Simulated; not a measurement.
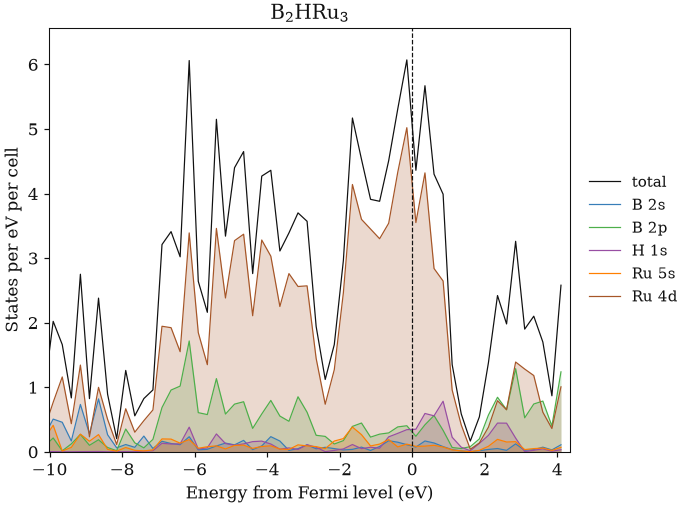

Density of states. Energies are counted from the Fermi level. The partial curves are projected on Löwdin-orthogonalised atomic shells.

System: B2HRu3, space group P6/mmm, 6 atoms in the cell, a structure borrowed from another compound.

DFT with LDA, PAW plane waves, spin-orbit coupling, 4×4×7 k mesh, 420 eV cutoff.

Question: What is the density of states at the Fermi level?

Answer: It is a metal. The density of states at the Fermi level is about 5.2 per eV and cell (mean within 0.25 eV), or 0.87 per atom.

Question: Which states dominate at the Fermi level?

Answer: By projected weight, the states within 0.3 eV of the Fermi level are Ru 4d (85 %).

The run is magnetic, with moments that cancel, so time reversal doesn't pair the spinor levels. The structure was built from a prototype or by substitution, so it need not be a known phase. Some starting moments didn't survive the run. The cell is at 66 GPa in this functional.

Timing: the run behind this (6 atoms in its input) took 2.4 min (wall time) on 2 threads (processor not recorded). The program was a development build.
